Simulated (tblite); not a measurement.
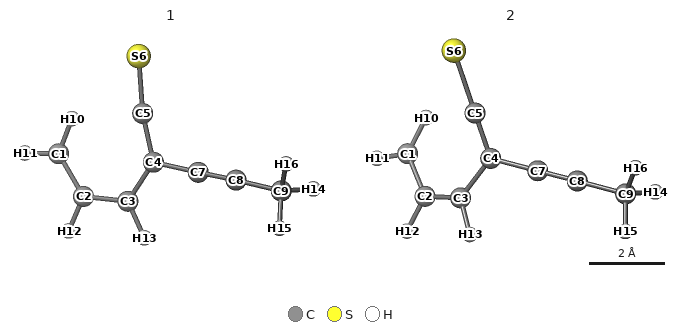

Two geometries of C₈H₇S (multiplicity 2), drawn at one scale. One is the start of a relaxation, the other its converged end. Style: ball-and-stick. Shown from a free direction.

Theory: tblite 0.8.0, GFN2-xTB geometry optimisation, gas phase. 

Which geometry has the lower energy?

Structure 1 is the relaxed one. The largest move after the best rigid fit is that of S6, 0.85 Å. Largest moves by element: S 0.85 Å, H 0.82 Å, C 0.47 Å. Near-neighbour distances that change, for instance: C5–S6 1.799 → 1.557 Å, C1–C2 1.450 → 1.348 Å, C2–C3 1.325 → 1.409 Å, C3–C4 1.456 → 1.401 Å. Among the angles between lasting bonds that change: C4–C5–S6 177.9° → 169.8°, C5–C4–C7 116.4° → 110.2°, C3–C4–C5 124.0° → 130.0°. Groups turn about C3–C4 by about 30°. Over 94 geometry steps the energy falls by 142.3 kJ/mol. The run took 0.56 s on 1 thread of Arm Neoverse V2 (shared host).
